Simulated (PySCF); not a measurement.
Run report: SiH₂O₂, single-point calculation

The run: single-point calculation of SiH₂O₂, SMILES O[Si]O. Method and program: RI-MP2/def2-QZVPP, RHF (PySCF 2.14.0).

The geometry was optimised with PBE0-D4/def2-TZVP.

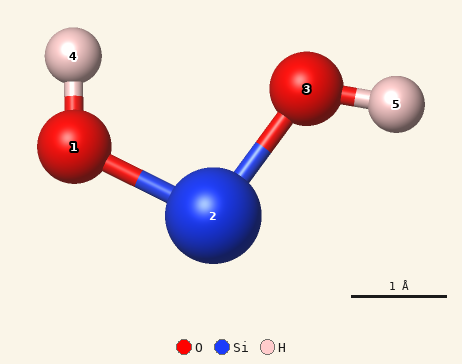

The structure as given in the input (ball-and-stick view, seen on its broad side; atoms are numbered from 1 in the order of the input). Bond lengths as drawn: H–O 0.96 Å and O–Si 1.64 to 1.66 Å.

**Input file (job.py)**
```python
from pyscf import gto, scf, mp

molecule = gto.M(
    atom='input.xyz',
    basis='def2-qzvpp',
    spin=0,
    max_memory=1860,
    verbose=3,
    charge=0,
)

mf = scf.RHF(molecule)
mf = mf.density_fit(auxbasis='def2-universal-jkfit')
mf.conv_tol = 1e-10
mf.kernel()
if not mf.converged:
    mf = mf.newton().run(mf.mo_coeff, mf.mo_occ)

pt = mp.MP2(mf, frozen=7).density_fit().run()
energy = pt.e_tot
print('E(%s) = %.9f' % ('RI-MP2', energy))
```

**File input.xyz**
```
5
H2O2Si
O     -1.464625    -0.103028    -0.253797
Si    -0.235894    -0.788809     0.592233
O      1.016586     0.179984     0.084613
H     -1.251388     0.646753    -0.820361
H      1.880604    -0.022851     0.450829
```

Command:
```bash
OMP_NUM_THREADS=1 python job.py
```

**The program's output**
```
converged SCF energy = -439.991718503684
E(DFRMP2) = -440.624625782818  E_corr = -0.632907279133737
E(SCS-DFRMP2) = -440.61489514382  E_corr = -0.623176640135658
E(RI-MP2) = -440.624625783
```

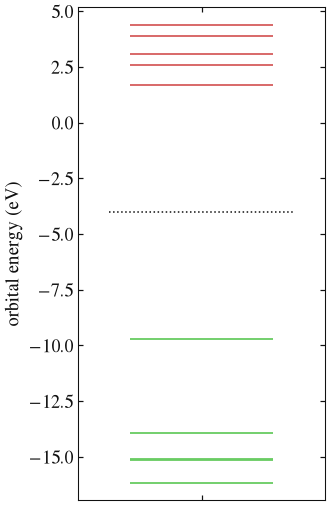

Orbital energies near the frontier (SCF reference); the dotted line parts filled from empty levels, and levels within 0.02 eV of each other stand side by side. Highest filled −9.73 eV, lowest empty 1.66 eV, 11.39 eV apart.

**Results in brief**

| quantity | value |
| --- | --- |
| outcome | converged |
| total energy | −440.624626 hartree |
| SCF energy | −439.991719 hartree |
| correlation energy | −0.632907 hartree |
| basis functions | 244 |
| HOMO of the SCF reference | −9.73 eV |
| LUMO of the SCF reference | 1.66 eV |
| hardware | 1 thread of Arm Neoverse V1, 24 GiB of memory available, shared host |
| wall time | 5.1 s |
| peak memory | 0.33 GiB |
